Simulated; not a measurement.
CmSb (space group P6_3/mmc, No. 194): coordinates from a relaxation at fixed volume with the program, DFT PBEsol, scalar-relativistic, plane waves, PAW; the starting structure was generated, so it need not be a known form of this composition.

```cif
data_structure
_symmetry_space_group_name_H-M 'P 1'
_symmetry_Int_Tables_number 1
_cell_length_a 4.3396
_cell_length_b 4.3396
_cell_length_c 7.5025
_cell_angle_alpha 90.000
_cell_angle_beta 90.000
_cell_angle_gamma 120.000
_cell_volume 122.36
loop_
_atom_site_label
_atom_site_type_symbol
_atom_site_fract_x
_atom_site_fract_y
_atom_site_fract_z
_atom_site_occupancy
Cm1 Cm 0.00000 0.00000 0.00000 1
Cm2 Cm 0.00000 0.00000 0.50000 1
Sb1 Sb 0.33333 0.66667 0.25000 1
Sb2 Sb 0.66667 0.33333 0.75000 1
```

Bonds are taken as Cm–Sb below 3.5 Å. The graph is simplified in the usual way: terminal and isolated atoms are pruned, two-connected atoms become edges.

Derive the underlying net.

The result is a binodal (6,6)-connected, three-periodic net: Sb is a 6-connected node; Cm is a 6-connected node, in the ratio 1:1. It is the nia net, known from NiAs. It is a single net, without interpenetration.

| node | links | point symbol | coordination sequence |
| --- | --- | --- | --- |
| Sb | 6 | 4⁹·6⁶ | 6 18 42 74 114 162 222 290 |
| Cm | 6 | 4¹²·6³ | 6 20 42 74 114 164 222 290 |

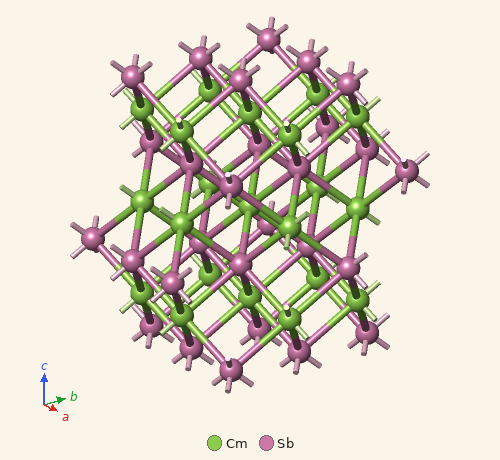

Nodes are coloured by element. Edges to nodes outside the piece are drawn as stubs.

Run time: the PBEsol fixed-volume relaxation behind this (4 atoms in its input) took 34 s on 4 threads (processor not recorded). The program was a development build.
